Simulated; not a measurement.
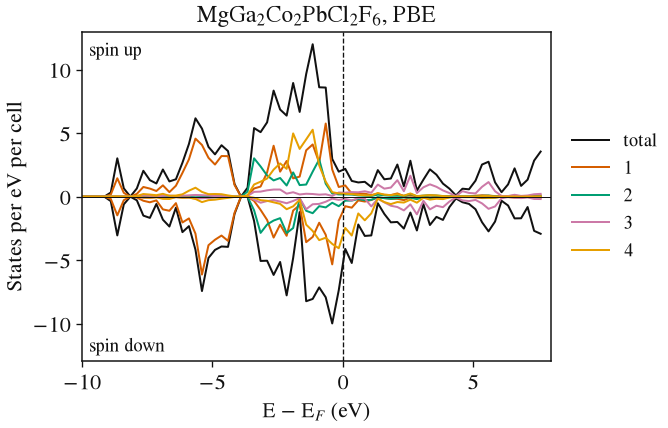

Density of states. Energies are counted from the Fermi level. The partial curves are projected on Löwdin-orthogonalised atomic shells. Spin-down states are drawn negative.

Structure: MgGa2Co2PbCl2F6 (interface cell), 14 atoms in the cell.

Level of theory: DFT with PBE, PAW plane waves, spin-polarised, 4×2×3 k mesh.

Assign each number in the legend. The candidates: Cl 3p, Co 3d, F 2p, Ga 4p.

1 is F 2p; 2 is Cl 3p; 3 is Ga 4p; 4 is Co 3d.

What is the density of states at the Fermi level?

It is a metal. The density of states at the Fermi level is about 7.8 per eV and cell (mean within 0.25 eV), or 0.56 per atom.

The atoms aren't at rest in this cell (largest force 7.2 eV/Å), so the relaxed material can differ. Spin-orbit coupling is left out, which matters for Pb.

Time and hardware: the run behind this (14 atoms in its input) took 1.9 min of wall time on 2 threads (processor not recorded). The program was a development build.
